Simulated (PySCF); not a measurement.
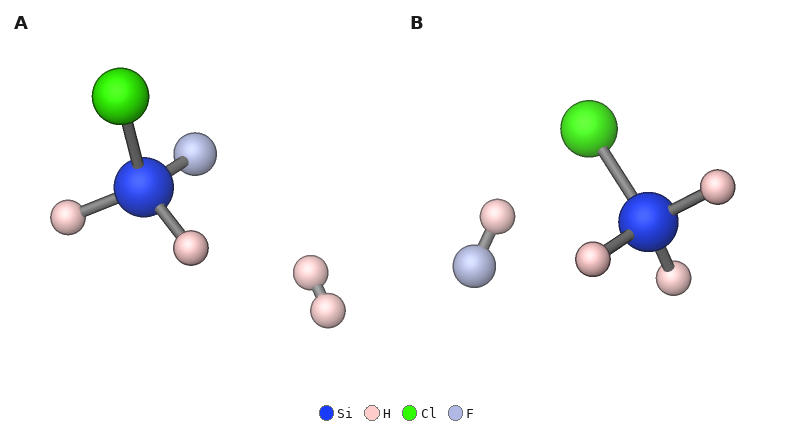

2 stationary structures of one formula. Geometries: PBE0-D4/def2-TZVP. Electronic energies: CCSD(T)/CBS (MP2 limit from def2-TZVPP and def2-QZVPP plus CCSD(T) − MP2) (PySCF 2.14.0), without zero-point energy. Each is one conformer, not always the lowest.

### Which structure is the most stable?

A is lowest (C1); B lies 25.5 kcal/mol above it.

Give E(B) − E(A) in kcal/mol at these levels too: PBE0-D4/def2-TZVPP; RHF-CCSD(T) (frozen core)/def2-SVP; PBE-D4/def2-TZVPP; RHF-CCSD(T) (frozen core)/def2-TZVPP; PBE0-D4/def2-TZVP; B3LYP-D4/6-31G; r2SCAN-D4/def2-TZVPP; PBE0-D4/def2-SVP.

| level | E(B) − E(A) (kcal/mol) |
| --- | --- |
| PBE0-D4/def2-TZVPP | +23.3 |
| RHF-CCSD(T) (frozen core)/def2-SVP | +20.6 |
| PBE-D4/def2-TZVPP | +23.2 |
| RHF-CCSD(T) (frozen core)/def2-TZVPP | +25.0 |
| PBE0-D4/def2-TZVP | +24.4 |
| B3LYP-D4/6-31G | +13.9 |
| r2SCAN-D4/def2-TZVPP | +26.5 |
| PBE0-D4/def2-SVP | +20.1 |

Timing: 16 of the runs behind this (PySCF; inputs of 7 atoms) needed 2.1 s to 3 min of wall time each (median 7.3 s), on 4 threads of Arm Neoverse V1. The hosts were shared with other jobs.
